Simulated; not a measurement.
# Current across vacuum gaps: Rh(100) / 4.75 Å vacuum / Rh(100) and others

Aim: how fast does the conductance fall with the vacuum gap, starting from Rh(100) / 4.75 Å vacuum / Rh(100)?

Method: plane-wave DFT, LDA, PAW files; density and current solved under bias between two reservoirs (Landauer), atoms on ideal sites; PAW set soft_1.

## 1. The structure

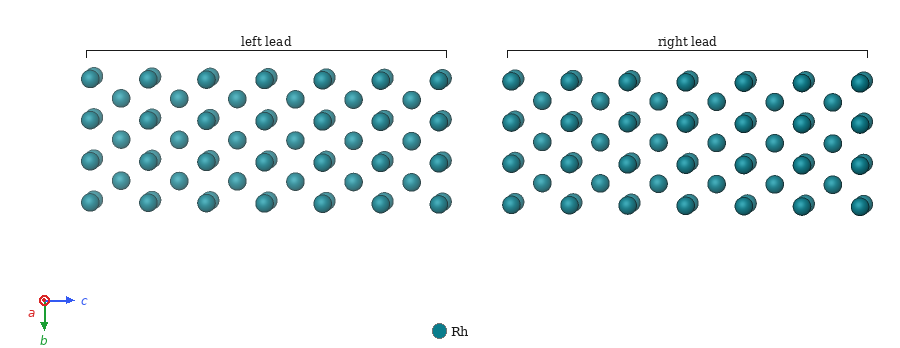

Start, viewed from the side, with the c axis across the page; rhodium blue. 1×3×1 cells are drawn. Some periodic images of atoms are drawn too.

The cell holds 26 atoms: 26 Rh. Its edges and angles: a = 2.689 Å, b = 2.689 Å, c = 64.387 Å, α = 90.0°, β = 90.0°, γ = 90.0°. It derives from Rh. Regions: left lead, 13 atoms (13 Rh); right lead, 13 atoms (13 Rh). Vacuum lies along c.

## 2. Gap of 4.75 Å

The density is solved on a 7×7 mesh with one point along the slab's normal, since vacuum closes the cell; the transmission takes a finer 16×16 mesh, because tunnelling weighs small parts of the zone. The current is taken at 300 K, and the energy step of 0.036 eV resolves that Fermi function; the density is filled with the wider smearing of 0.1 eV, which the coarser mesh needs. The outer part of each lead acts as a reservoir.

File input.yaml:

```yaml
crystal:
  lattice:
    - [2.6891977995, 0.0, 0.0]
    - [0.0, 2.6891977995, 0.0]
    - [0.0, 0.0, 64.3872]
  atoms:
    - { symbol: Rh, position: [0.0, 0.0, 0.1087172606] }
    - { symbol: Rh, position: [0.5, 0.5, 0.1382503044] }
    - { symbol: Rh, position: [0.0, 0.0, 0.1677833482] }
    - { symbol: Rh, position: [0.5, 0.5, 0.1973163921] }
    - { symbol: Rh, position: [0.0, 0.0, 0.2268494359] }
    - { symbol: Rh, position: [0.5, 0.5, 0.2563824797] }
    - { symbol: Rh, position: [0.0, 0.0, 0.2859155236] }
    - { symbol: Rh, position: [0.5, 0.5, 0.3154485674] }
    - { symbol: Rh, position: [0.0, 0.0, 0.3449816113] }
    - { symbol: Rh, position: [0.5, 0.5, 0.3745146551] }
    - { symbol: Rh, position: [0.0, 0.0, 0.4040476989] }
    - { symbol: Rh, position: [0.5, 0.5, 0.4335807428] }
    - { symbol: Rh, position: [0.0, 0.0, 0.4631137866] }
    - { symbol: Rh, position: [0.0, 0.0, 0.5368862134] }
    - { symbol: Rh, position: [0.5, 0.5, 0.5664192572] }
    - { symbol: Rh, position: [0.0, 0.0, 0.5959523011] }
    - { symbol: Rh, position: [0.5, 0.5, 0.6254853449] }
    - { symbol: Rh, position: [0.0, 0.0, 0.6550183887] }
    - { symbol: Rh, position: [0.5, 0.5, 0.6845514326] }
    - { symbol: Rh, position: [0.0, 0.0, 0.7140844764] }
    - { symbol: Rh, position: [0.5, 0.5, 0.7436175203] }
    - { symbol: Rh, position: [0.0, 0.0, 0.7731505641] }
    - { symbol: Rh, position: [0.5, 0.5, 0.8026836079] }
    - { symbol: Rh, position: [0.0, 0.0, 0.8322166518] }
    - { symbol: Rh, position: [0.5, 0.5, 0.8617496956] }
    - { symbol: Rh, position: [0.0, 0.0, 0.8912827394] }
kpoints:
  mp_grid: { grid: [7, 7, 1] }
hamiltonian:
  xc: lda
  pseudopotentials: { kind: paw, paw: { folder: soft_1 }, xc_functional: pbe }
scf:
  occupations: { method: fermi_dirac, width: 0.1 }
  max_iter: 80
output:
  current_voltage:
    leads: [[5, 7], [18, 20]]
    bias: [0.6]
    kmesh: [16, 16]
    de: 0.036
    electrode_ends: [12, 13]
  write_potential: true
  write_density: true
  volumetric_format: npy
  elf: true
```

The run is started by

```bash
$ dft run input.yaml --threads 4 --pin off --max-ram 15360MiB --backend cpu --events-out ev --progress --plain --runs-dir out
```

Numbers of over 12 decimals in the logs are rounded to 6 here.

Log:

```text
Engine: dft, aarch64-unknown-linux-gnu
Pseudopotentials: kind: paw
Pseudopotential: Rh, paw, valence charge 17, recommended cutoff 420 eV (normal), soft_1/Rh.paw
Functional definition: SPW92
  exchange = slater_x
  correlation = pw_c
Crystal: 26 atoms, lattice volume = 465.634 Å³
Basis set: ecut = 420 eV, 9235 PW (Γ)
Bands: 266, of which v1, the nominal top of the filled ones, is band 221 counted from 1 (220 counted from 0)
Symmetry: 16 space group operations
Space group: P4/mmm (ITA 123), of the structure as read, at distance tolerance 7.8e-5 Å
k-points: 10 of 49
Non-local potential: Rh, projectors of the file, l = 0: 3, l = 1: 2, l = 2: 2, l = 3: 1
PAW form: soft (Blöchl's): semilocal exchange-correlation on the pseudo side does not see the compensation charge
PAW frozen core: Rh, regenerated for the run's functional, and the local potential with it (the file was generated under x = pbe(κ = 0.804, μ = 0.219515), c = pbe(β = 0.066725))
PAW one-centre angular grid: Rh, 590 points (default); XC on 64 Gauss nodes
Initial density: superposition of atomic densities (neutral atoms: chi_scale 0, normalization atom)
Initial wavefunctions: pseudopotential atomic-orbital guess
Functional: x = slater, c = lda
SCF iter   1: F=—  HF=-163256.893023 eV  |F-HF|=—  |Δ(HF+E_count)|=         —  Δρ=1.05e-1  dr2=5.13e1  ethr=3.10e-3  ⟨swp⟩=6.4  Hψ=9094  notcnv=0  defer=66
preconditioner: auto → LDOS  [metal: Δε(μ)=0.019 eV  Ē_g=6.174 eV  σ=0.100 eV  W_gap=0.05  n_scr=162 (ndim 8)  ℏωp=26.3 eV  f_vac=0.204  D(μ)=26.39/eV (n_scr^D=244)  β→1.0]
SCF iter   2: F=—  HF=-163270.563356 eV  |F-HF|=—  |Δ(HF+E_count)|=    1.37e1  Δρ=1.46e-1  dr2=9.16e1  ethr=3.10e-3  ⟨swp⟩=3.2  Hψ=7085  notcnv=0  defer=106
SCF iter   3: F=—  HF=-163242.755388 eV  |F-HF|=—  |Δ(HF+E_count)|=    2.78e1  Δρ=3.72e-2  dr2=5.62e0  ethr=3.10e-3  ⟨swp⟩=2.4  Hψ=5684  notcnv=0  defer=135
SCF iter   4: F=—  HF=-163240.866335 eV  |F-HF|=—  |Δ(HF+E_count)|=    1.89e0  Δρ=3.16e-3  dr2=1.90e-1  ethr=1.27e-3  ⟨swp⟩=3.8  Hψ=6302  notcnv=0  defer=129
SCF iter   5: F=—  HF=-163240.854834 eV  |F-HF|=—  |Δ(HF+E_count)|=   1.15e-2  Δρ=1.30e-3  dr2=6.48e-2  ethr=4.30e-5  ⟨swp⟩=2.3  Hψ=3747  notcnv=0  defer=119
SCF iter   6: F=—  HF=-163240.854874 eV  |F-HF|=—  |Δ(HF+E_count)|=   3.92e-5  Δρ=7.43e-4  dr2=6.78e-3  ethr=1.47e-5  ⟨swp⟩=1.8  Hψ=3203  notcnv=0  defer=119
SCF iter   7: F=—  HF=-163240.853867 eV  |F-HF|=—  |Δ(HF+E_count)|=   1.01e-3  Δρ=1.90e-4  dr2=5.93e-4  ethr=1.53e-6  ⟨swp⟩=2.5  Hψ=4081  notcnv=0  defer=119
SCF iter   8: F=—  HF=-163240.853812 eV  |F-HF|=—  |Δ(HF+E_count)|=   5.46e-5  Δρ=6.06e-5  dr2=6.20e-5  ethr=1.34e-7  ⟨swp⟩=2.4  Hψ=3882  notcnv=0  defer=119
SCF iter   9: F=—  HF=-163240.855074 eV  |F-HF|=—  |Δ(HF+E_count)|=   1.26e-3  Δρ=2.08e-5  dr2=3.87e-6  ethr=1.40e-8  ⟨swp⟩=2.5  Hψ=4977  notcnv=0  defer=119
SCF iter  10: F=—  HF=-163240.855074 eV  |F-HF|=—  |Δ(HF+E_count)|=   3.57e-7  Δρ=5.30e-6  dr2=7.43e-7  ethr=8.74e-10  ⟨swp⟩=2.4  Hψ=4097  notcnv=0  defer=119
SCF iter  11: F=-163240.855074 eV  HF=-163240.855074 eV  |F-HF|=6.41e-8  |Δ(HF+E_count)|=   2.40e-8  Δρ=3.81e-6  dr2=9.45e-8  ethr=2.26e-11  ⟨swp⟩=10.9  Hψ=10172  notcnv=0
SCF 1 converged in 11 iterations: F = -163240.855074 eV  dr2 = 9.45e-8
  greatest PAW one-centre occupation: 0.998 electrons in one spin orbital (limit 2), on the Rh atom at site 23 (counted from 0), in its partial waves of l = 0
bias +0 V, iteration  1: dr2 4.37e-2 eV, mean Fermi level 15.6906 eV
bias +0 V, iteration  2: dr2 3.93e-3 eV, mean Fermi level 15.6923 eV
bias +0 V, iteration  3: dr2 1.97e-4 eV, mean Fermi level 15.6907 eV
bias +0 V, iteration  4: dr2 6.03e-6 eV, mean Fermi level 15.6926 eV
bias +0 V, iteration  5: dr2 1.86e-6 eV, mean Fermi level 15.6936 eV
bias +0 V, iteration  6: dr2 2.46e-7 eV, mean Fermi level 15.6938 eV
bias +0 V, iteration  7: dr2 3.21e-8 eV, mean Fermi level 15.6939 eV
bias +0.6 V, iteration  1: dr2 2.23e3 eV, mean Fermi level 15.6736 eV
bias +0.6 V, iteration  2: dr2 1.20e2 eV, mean Fermi level 15.7071 eV
bias +0.6 V, iteration  3: dr2 8.81e0 eV, mean Fermi level 15.6937 eV
bias +0.6 V, iteration  4: dr2 4.30e-1 eV, mean Fermi level 15.6969 eV
bias +0.6 V, iteration  5: dr2 9.60e-3 eV, mean Fermi level 15.6970 eV
bias +0.6 V, iteration  6: dr2 8.51e-4 eV, mean Fermi level 15.6970 eV
bias +0.6 V, iteration  7: dr2 2.43e-4 eV, mean Fermi level 15.6966 eV
bias +0.6 V, iteration  8: dr2 1.75e-5 eV, mean Fermi level 15.6967 eV
bias +0.6 V, iteration  9: dr2 3.24e-6 eV, mean Fermi level 15.6967 eV
bias +0.6 V, iteration 10: dr2 3.43e-7 eV, mean Fermi level 15.6967 eV
bias +0.6 V, iteration 11: dr2 6.63e-8 eV, mean Fermi level 15.6967 eV
transmission: 194 of 1935 steps passed
transmission: 387 of 1935 steps passed
[...]
transmission: 1935 of 1935 steps passed
WARN: The output density's exchange-correlation potential varies sharply where the density is thin. Do not read a vacuum level from v_tot or v_xc, or from such a field of the output density. On a cell that repeats whose density bears no net charge and no dipole along the vacuum's axis use v_es (v_loc + v_h of the components); under efield.dipole_correction with no amplitude use v_es + v_field, which holds any externa [...]
SCF converged after 11 iterations
Free energy (F): -163240.855074 eV
Harris-Foulkes:  -163240.855074 eV  (|F-HF|=6.41e-8)
Internal energy: -163239.762805 eV  (E = F + TS)
E sigma→0 (E₀):  -163240.308940 eV
Entropy (-TS):   -1.092269 eV (-42.010 meV/atom)
Fermi energy:    15.689843 eV
--- Per-component energies (eV) ---
  E_band       = -5110.750170
  E_kinetic    = 13954.925411
  E_local      = -802126.536226  (includes V_loc(G=0)·N_el)
  E_nonlocal   = 7911.225851
  E_hartree    = 394651.850335
  E_xc         = -5207.639582
  E_vxc        = -6561.425697  (∫ρ·V_xc dr)
  E_paw        = -90484.651180  (= ΣΔE_a)
  E_vpaw       = -7592.706291  (= ΣTr[D̂ρ^β])
  E_aug_tail   = 0.000690  (compensation charges beyond the density's cutoff)
  E_ewald      = 318044.877366
  E_core_change = 16.184530  (= ΣΔE_core)
  E_smearing   = -1.092269  (= −TS)
  E_closure    = 0.000000  (closes the sum)
  Σ components = -163240.855074   (vs F -163240.855074, Δ=0.00e0)
--- Band table (eV; the first three rows and the last of 10) ---
  k-point 0: bands = [... 217 lower, 15.3692, 15.3738, 15.3738, 15.3745, 15.3745, 15.5584, 15.5584, 15.6500, ... 41 higher]
  k-point 1: bands = [... 217 lower, 14.9973, 15.0303, 15.0402, 15.0402, 15.0978, 15.1825, 15.3103, 15.3105, ... 41 higher]
  k-point 2: bands = [... 217 lower, 15.1704, 15.2156, 15.2308, 15.2450, 15.2453, 15.3199, 15.3390, 15.4035, ... 41 higher]
  k-point 9: bands = [... 217 lower, 16.3482, 16.3510, 16.3510, 16.3565, 16.3565, 16.3609, 16.3609, 16.3829, ... 41 higher]
--- Current–voltage curve ---
  leads      : [5, 7] from 7.00 to 29.82 and [18, 20] from 34.57 to 57.39 Å, reservoirs outside 21.52 and 42.87
  electrodes : end at 29.82 and 34.57 Å
  density    : 278 bands, filled at a thermal energy of 1.000e-1 eV; current at 300 K
  bias (V)   current (A)   every other point   every other energy   edges, levels   drop (V)   electrons moved   misfit (meV)   iterations
        +0      0.0000e0            0.0000e0             0.0000e0        0.0000e0     +0.000            0.00e0           17.4   7
      +0.6     7.6459e-6           7.4255e-6            7.6275e-6       7.8325e-8     +0.560           8.84e-3           26.2   11
  At 0 V the conductance is 1.4287e-5 S, 1.9755e14 S/m².
```

Elapsed: 9.5 min, on 4 threads of Arm Neoverse V1, shared host; peak memory 4.1 GiB; 29 min of CPU time.

In the SCF lines HF is the Harris–Foulkes energy and dr2 the Hartree energy of the density residual, in eV; the loop may stop once dr2 is under the threshold and the program's other checks hold. Hψ counts applications of the Hamiltonian.

Numbers from this step:

* free energy: -163240.8551 eV
* energy at zero smearing: -163240.3089 eV
* Fermi energy: 15.69 eV
* conductance at 0 V: 1.98e14 S/m²
* conductance at 0 V per cell: 0.1844 G₀
* current at 0.6 V: 7.65e-6 A
* voltage drop at 0.6 V: 0.5596 V
* cell area: 7.232 Å²
* I/V at the lowest positive bias, per cell: 0.1645 G₀

Cell area 7.232 Å². Table of current through one cell, I by bias:

```csv
bias (V),"current through one cell, I (μA)"
0.000,0
0.600,7.65
```

Curves for up to five of the biases; the window between the two Fermi levels is ±V/2. The transmission per spin, zone mean by energy, zero at the mean Fermi level; read off at these points:

```csv
energy (eV),0 V,0.6 V
-0.576,-,0.149
-0.504,-,0.158
-0.432,-,0.169
-0.360,-,0.194
-0.288,0.207,0.144
-0.252,0.250,0.157
-0.180,0.215,0.177
-0.108,0.219,0.181
-0.036,0.207,0.169
0.000,0.173,0.172
0.036,0.173,0.171
0.108,0.187,0.166
0.144,0.214,0.163
0.180,0.189,0.166
0.252,0.180,0.137
0.288,0.164,0.138
0.360,-,0.141
0.432,-,0.134
0.504,-,0.125
0.576,-,0.127
```

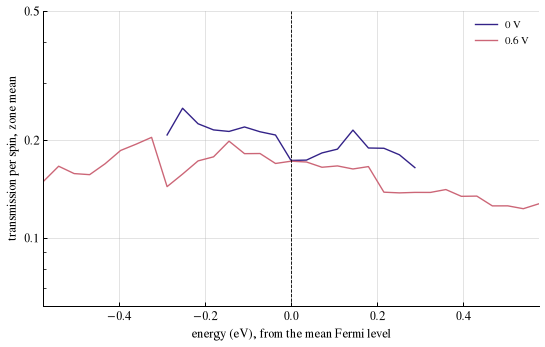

Transmission per spin, zone mean, plotted against energy.

The open channels of the leads at 0 V, zone mean by energy, zero at the Fermi level:

```csv
energy (eV),channels left,channels right
-0.288,1.92,1.92
-0.252,1.94,1.94
-0.216,1.98,1.98
-0.180,2.08,2.08
-0.144,2.09,2.09
-0.108,2.23,2.23
-0.072,2.23,2.23
-0.036,2.23,2.23
0.000,2.33,2.33
0.036,2.25,2.25
0.072,2.25,2.25
0.108,2.36,2.36
0.144,2.25,2.25
0.180,2.17,2.17
0.216,2.36,2.36
0.252,2.42,2.42
0.288,2.42,2.42
```

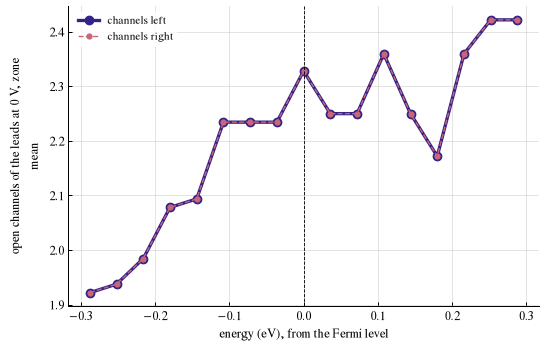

Open channels of the leads at 0 V, zone mean, plotted against energy.

The Hartree potential energy less that at 0 V, planar mean, 0.6 V by z:

```csv
z (Å),"Hartree potential energy less that at 0 V, planar mean, 0.6 V (eV)"
0,0.00616
5,0.275
10,0.301
15,0.296
20,0.283
25,0.270
30,0.270
35,-0.281
40,-0.282
45,-0.279
50,-0.291
55,-0.297
60,-0.236
```

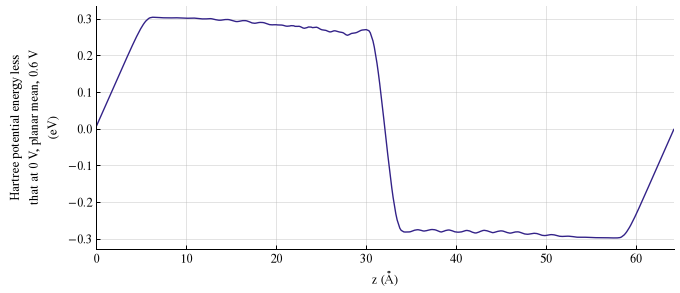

Hartree potential energy less that at 0 V, planar mean, 0.6 V, plotted against z.

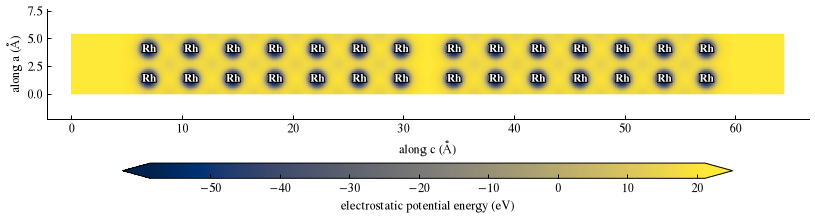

Electrostatic potential energy in the ca plane at fractional y = 0.000, with atoms of Rh within 0.2 Å of it. With pseudopotentials it is smooth inside the atoms' cores, unlike the true potential. The map starts off the cell's origin, so that atoms lie inside it.

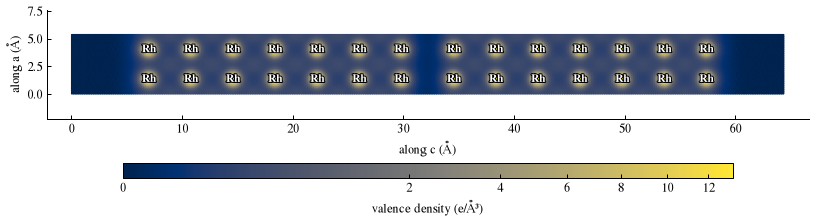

Valence density in the ca plane at fractional y = 0.000, with atoms of Rh within 0.2 Å of it. It is the smooth field of the valence electrons, not physical close to the nuclei. The map starts off the cell's origin, so that atoms lie inside it. The colour scale is stretched toward low values.

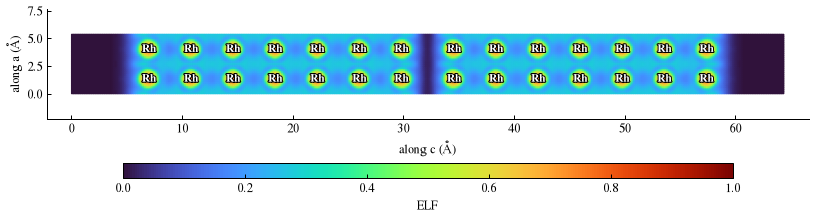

ELF in the ca plane at fractional y = 0.000, with atoms of Rh within 0.2 Å of it. It is the smooth field of the valence electrons, not physical close to the nuclei. The map starts off the cell's origin, so that atoms lie inside it.

I/V at 0.6 V is 0.1645 G0 per cell.

By hand: at 0.6 V the transmission averages 0.164 per spin between −V/2 and V/2, so I ≈ G0 T V = 7.748×10⁻⁵ S × 0.164 × 0.6 V = 7.6e-6 A, against 7.6e-6 A from the program's sum.

## 3. Gap of 6.5 Å, plane to plane

The gap changes to 6.5 Å.

The cell differs from the one that the last finished run ended in (c 64.387 → 66.137 Å).

File input.yaml:

```yaml
crystal:
  lattice:
    - [2.6891977995, 0.0, 0.0]
    - [0.0, 2.6891977995, 0.0]
    - [0.0, 0.0, 66.1372]
  atoms:
    - { symbol: Rh, position: [0.0, 0.0, 0.1058405859] }
    - { symbol: Rh, position: [0.5, 0.5, 0.1345921811] }
    - { symbol: Rh, position: [0.0, 0.0, 0.1633437763] }
    - { symbol: Rh, position: [0.5, 0.5, 0.1920953714] }
    - { symbol: Rh, position: [0.0, 0.0, 0.2208469666] }
    - { symbol: Rh, position: [0.5, 0.5, 0.2495985618] }
    - { symbol: Rh, position: [0.0, 0.0, 0.2783501569] }
    - { symbol: Rh, position: [0.5, 0.5, 0.3071017521] }
    - { symbol: Rh, position: [0.0, 0.0, 0.3358533473] }
    - { symbol: Rh, position: [0.5, 0.5, 0.3646049425] }
    - { symbol: Rh, position: [0.0, 0.0, 0.3933565376] }
    - { symbol: Rh, position: [0.5, 0.5, 0.4221081328] }
    - { symbol: Rh, position: [0.0, 0.0, 0.450859728] }
    - { symbol: Rh, position: [0.0, 0.0, 0.549140272] }
    - { symbol: Rh, position: [0.5, 0.5, 0.5778918672] }
    - { symbol: Rh, position: [0.0, 0.0, 0.6066434624] }
    - { symbol: Rh, position: [0.5, 0.5, 0.6353950575] }
    - { symbol: Rh, position: [0.0, 0.0, 0.6641466527] }
    - { symbol: Rh, position: [0.5, 0.5, 0.6928982479] }
    - { symbol: Rh, position: [0.0, 0.0, 0.7216498431] }
    - { symbol: Rh, position: [0.5, 0.5, 0.7504014382] }
    - { symbol: Rh, position: [0.0, 0.0, 0.7791530334] }
    - { symbol: Rh, position: [0.5, 0.5, 0.8079046286] }
    - { symbol: Rh, position: [0.0, 0.0, 0.8366562237] }
    - { symbol: Rh, position: [0.5, 0.5, 0.8654078189] }
    - { symbol: Rh, position: [0.0, 0.0, 0.8941594141] }
kpoints:
  mp_grid: { grid: [7, 7, 1] }
hamiltonian:
  xc: lda
  pseudopotentials: { kind: paw, paw: { folder: soft_1 }, xc_functional: pbe }
scf:
  occupations: { method: fermi_dirac, width: 0.1 }
  max_iter: 80
output:
  current_voltage:
    leads: [[5, 7], [18, 20]]
    bias: [0.6]
    kmesh: [16, 16]
    de: 0.036
    electrode_ends: [12, 13]
  write_potential: true
  write_density: true
  volumetric_format: npy
```

Log:

```text
[...]
Crystal: 26 atoms, lattice volume = 478.290 Å³
Basis set: ecut = 420 eV, 9441 PW (Γ)
Bands: 266, of which v1, the nominal top of the filled ones, is band 221 counted from 1 (220 counted from 0)
Symmetry: 16 space group operations
[...]
k-points: 10 of 49
[...]
k-point 2: bands = [... 217 lower, 14.5888, 14.6687, 14.6706, 14.6932, 14.6932, 14.7766, 14.7790, 14.8531, ... 41 higher]
  k-point 9: bands = [... 217 lower, 15.7959, 15.7986, 15.7986, 15.8043, 15.8043, 15.8090, 15.8090, 15.8317, ... 41 higher]
--- Current–voltage curve ---
[...]
electrodes : end at 29.82 and 36.32 Å
  density    : 274 bands, filled at a thermal energy of 1.000e-1 eV; current at 300 K
[...]
At 0 V the conductance is 4.8402e-7 S, 6.6929e12 S/m².
[key lines of the parts left out:]
SCF converged after 12 iterations
Free energy (F): -163240.780835 eV
Fermi energy:    15.137677 eV
```

Elapsed: 9.1 min, on 4 threads; peak memory 3.7 GiB; 30 min of CPU time.

This step gave:

- free energy: -163240.7808 eV
- energy at zero smearing: -163240.2344 eV
- Fermi energy: 15.14 eV
- conductance at 0 V: 6.69e12 S/m²
- conductance at 0 V per cell: 0.006247 G₀
- current at 0.6 V: 2.72e-7 A
- voltage drop at 0.6 V: 0.5978 V
- I/V at the lowest positive bias, per cell: 0.005850 G₀

Cell area 7.232 Å². Current through one cell, I against bias:

```csv
bias (V),"current through one cell, I (nA)"
0.000,0
0.600,272
```

I/V at 0.6 V is 0.005850 G0 per cell, against 0.1645 at 4.75 Å.

[end of part 1 of 2]

[Logs are printed without paths, hosts, clocks, repeated set-up lines and the standing remarks that a program may print on its own settings, such as how far it seeks lower states.]

[Hosts, paths, dates, database ids (printed as entryN), source tags and the programs' standing remarks are cut or masked in the printed files.]
